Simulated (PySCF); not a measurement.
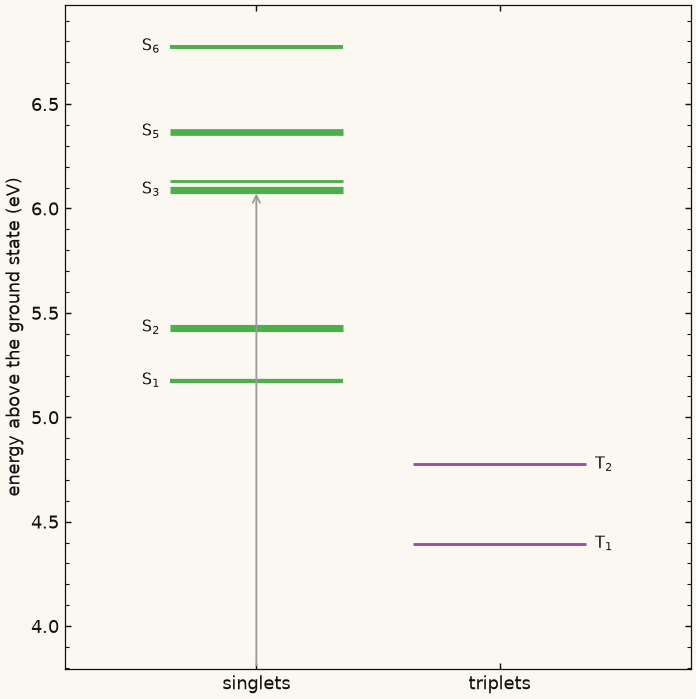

State diagram of C₄H₇FO₂S, SMILES CO[C@@H]1[C@@H](F)C[S@@]1=O. Vertical TDDFT excitations, PBE0/def2-SVPD in PySCF 2.14.0, at a GFN2-xTB geometry (no frequency check), gas phase. Triplets in the Tamm-Dancoff approximation; only the lowest 6 singlets and 2 triplets were computed. Thicker singlet lines are brighter; the arrow marks the brightest. S0, at zero, lies below the range drawn.

**What is the vertical gap between S1 and T1?**

0.78 eV: S1 at 5.17 eV, T1 at 4.39 eV.

**How many of the triplet levels drawn lie below S1?**

2 of 2 (T1 4.39 eV, T2 4.77 eV; S1 5.17 eV).

**What character does the calculation give T1?**

Mainly HOMO → LUMO (69 %).

Known limits of this run: the tight-binding geometry is rougher than a DFT one and adds to the error; one conformer of a flexible molecule; core orbitals are frozen in the response.

The TDDFT PBE0/def2-SVPD run behind this (15 atoms in its input) took 43 s of wall time on one thread of Arm Neoverse V2, with a peak memory of 0.92 GiB. The host was shared with other jobs, which can slow a run.
